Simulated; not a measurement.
## Electronic structure of C9H6N2 in real space

The calculation's input:

```
crystal:
  periodic: [false, false, false]
  atoms:
    - symbol: C
      position_ang: [-0.062666, 2.313972, -0.044083]
    - symbol: C
      position_ang: [-0.249855, 0.007316, -0.002479]
    - symbol: C
      position_ang: [1.164289, -0.190516, 0.029900]
    - symbol: C
      position_ang: [2.374228, -0.310003, 0.055909]
    - symbol: C
      position_ang: [3.814467, -0.479042, 0.085599]
    - symbol: C
      position_ang: [-1.101503, -1.060519, -0.000936]
    - symbol: C
      position_ang: [-2.500479, -0.934656, -0.032273]
    - symbol: C
      position_ang: [-3.721516, -0.902519, -0.058670]
    - symbol: C
      position_ang: [-5.090110, -0.846471, -0.089030]
    - symbol: N
      position_ang: [-0.810454, 1.287230, -0.036995]
    - symbol: "N"
      position_ang: [-6.253614, -0.804048, -0.114862]
    - symbol: H
      position_ang: [1.041464, 2.267361, -0.024487]
    - symbol: H
      position_ang: [-0.534815, 3.304525, -0.071307]
    - symbol: H
      position_ang: [4.320704, 0.468913, 0.323369]
    - symbol: H
      position_ang: [4.188872, -0.828317, -0.889615]
    - symbol: H
      position_ang: [4.107145, -1.221316, 0.844413]
    - symbol: H
      position_ang: [-0.686157, -2.071892, 0.025527]
basis:
  gaussian:
    orbitals: def2-SVPD
hamiltonian:
  xc: {name: PBE0}
output: {forces: true, orbitals: {seedname: orbitals}}
```

Launched as:

```sh
dft run input.yaml --threads 8 --pin off --max-ram 20880MiB --events-out events.jsonl --progress --plain --runs-dir runs
```

Geometry: PBE0-D3(BJ)/def2-SVP.

These are results of an electronic-structure code, isolated molecule in a Gaussian basis; Kohn-Sham density functional theory, functional PBE0, not measurements.

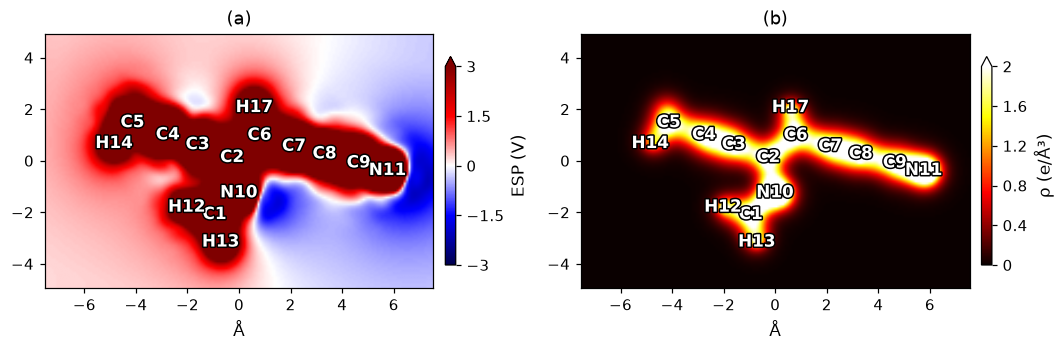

Figure 1. (a) electrostatic potential; (b) total electron density on the plane of atoms C7, C6 and H17.

Q: Describe what can be read from this map.

A: The plane passes through C, N and H nuclei. C–N (1.16 Å): the density is about 3.4 e/Å³ at the midpoint. C–C (1.22 Å): the density is about 2.7 e/Å³ at the midpoint. C–H (1.09 Å): ρ is about 2 e/Å³ halfway. C–N (1.27 Å): ρ is about 2.8 e/Å³ halfway. C–C (1.37 Å): ρ at the midpoint is about 2.2 e/Å³. In this plane, outside the dense part of the molecule, the potential is most negative (−2.1 V) near N11.

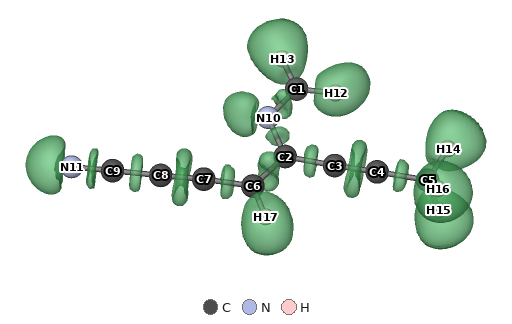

Figure 2. Isosurface of the electron localisation function at 0.85 (green), seen at a tilt. Core shells and regions of very low density are left out.

Q: Where are the electrons localised?

A: The ELF exceeds this value in seven regions between bonded C–C atoms (shared pairs), three regions between bonded C–N atoms (shared pairs), six regions around hydrogen nuclei and two lobes on N, pointing away from the bonds (lone pairs). Profiles from the grid: C–N (1.16 Å): the ELF peaks at about 0.85 between the atoms; a multiple bond. C–C (1.22 Å): the ELF peaks at about 0.85 between the atoms: a multiple bond.

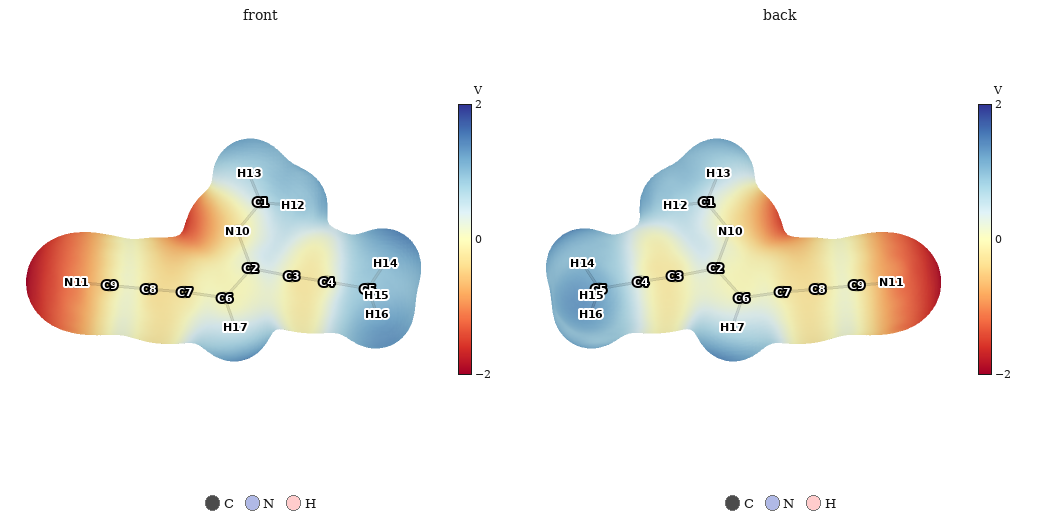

Figure 3. The molecular electrostatic potential painted on the density surface at 0.002 e/bohr³, seen from the front and from behind; red is negative and blue positive.

Q: Where is the surface potential most negative and most positive?

A: The most negative region (about −1.9 V) lies over N11, the most positive (about +1.4 V) over H14, H15, H16 and H17. N11 is a likely acceptor of a hydrogen bond.

Q: What dipole moment does the calculation give?

A: Its dipole moment is 8.52 D.

Run time: the run behind this (17 atoms in its input) needed 2.8 s (wall time) on 8 threads of Intel Xeon 6975P-C (Granite Rapids). The host was shared, and the program was a development build.
